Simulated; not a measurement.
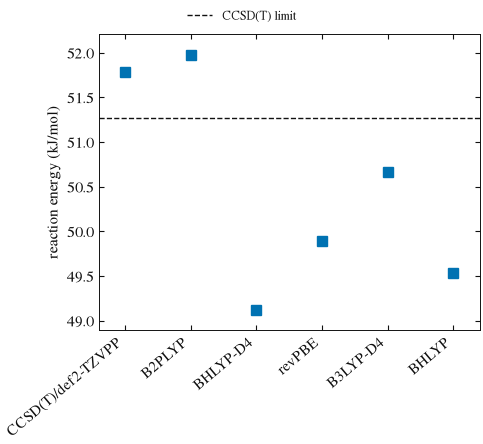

Electronic reaction energy of CH₆OSi₂ ([SiH3][SiH]1CO1) + C₂H₇AlClN (C[N](C)[AlH][Cl]) → CH₄AlClOSi ([Cl][AlH][SiH]1CO1) + C₂H₉NSi (CN(C)[SiH3]) (SMILES in brackets) at several levels (functionals in def2-TZVPP unless a basis is named), isolated molecules at PBE0-D4 triple-zeta geometries, minima by their frequencies, no zero-point or thermal terms. The line is frozen-core CCSD(T) at the basis limit (MP2 extrapolated from triple and quadruple zeta, plus CCSD(T) less MP2 in a smaller set). B2PLYP holds a correlation term that converges slowly with the basis, so part of the distance to the limit is basis error. No dispersion term is added to B2PLYP, revPBE and BHLYP. The distance of CCSD(T)/def2-TZVPP to the limit includes basis error.

### Which level comes closest to the line (CCSD(T) limit), and which misses most?

Closest CCSD(T)/def2-TZVPP (51.8 kJ/mol), against 51.3 kJ/mol; farthest BHLYP-D4 (49.1 kJ/mol).

### Give the values.

| level | kJ/mol | less CCSD(T) limit |
| --- | --- | --- |
| CCSD(T)/def2-TZVPP | 51.8 | 0.5 |
| B2PLYP | 52.0 | 0.7 |
| BHLYP-D4 | 49.1 | −2.1 |
| revPBE | 49.9 | −1.4 |
| B3LYP-D4 | 50.7 | −0.6 |
| BHLYP | 49.5 | −1.7 |
| CCSD(T) limit | 51.3 | 0.0 |

Caveats: one conformer of each flexible molecule.
